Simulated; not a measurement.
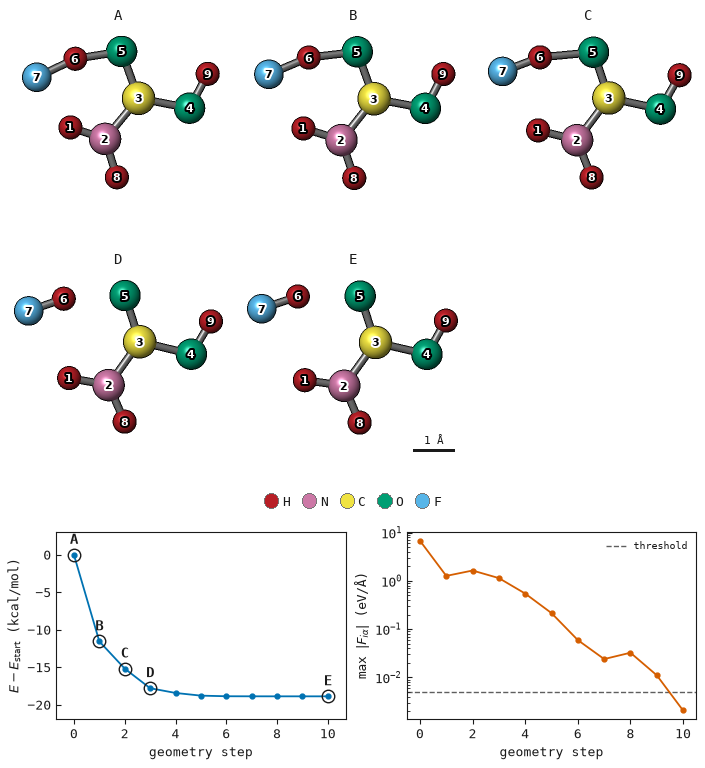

Frames of a relaxation of CH4FNO2 (started from a transition state, displaced along its imaginary mode), marked on the history of the run. Style: ball-and-stick. Shown at a tilt.

Computed with RKS PBE0-D4/def2-TZVP. Set-up: force threshold 0.005 eV/Å; at most 200 steps.

Question: What happens along the run?

Answer: The largest move after the best rigid fit is that of F7, 0.41 Å. Largest moves by element: F 0.41 Å, H 0.35 Å, N 0.13 Å, O 0.09 Å, C 0.05 Å. Near-neighbour distances that change, for instance: O5–H6 1.183 → 1.577 Å, H6–F7 1.076 → 0.961 Å, H1–N2 0.924 → 1.009 Å, C3–O5 1.251 → 1.224 Å. Bonds break, among them: O5–H6 (1.18 → 1.58 Å). Bond angles that change, for instance: H1–N2–C3 111.4° → 117.8°, N2–C3–O4 118.8° → 113.0°, N2–C3–O5 119.9° → 125.1°. Over 10 geometry steps the energy falls by 18.9 kcal/mol. The largest force component goes from 6.8 to 0.0021 eV/Å. From step 0 to 1: F7 moves most (0.10 Å), energy −11.5 kcal/mol. From step 1 to 2: H6 moves most (0.10 Å), energy −3.63 kcal/mol. From step 2 to 3: H6 moves most (0.17 Å), energy −2.61 kcal/mol. From step 3 to 10: F7 moves most (0.07 Å), energy −1.08 kcal/mol.

Time and hardware: the PBE0-D4/def2-TZVP run behind this (9 atoms in its input) took 23 s of wall time on 4 threads of Arm Neoverse V1. Launch command: `dft run in.yaml --threads 4 --pin off --events-out ev --progress --plain --max-ram 9574MiB`. The host was shared with other jobs. The program was a development build.
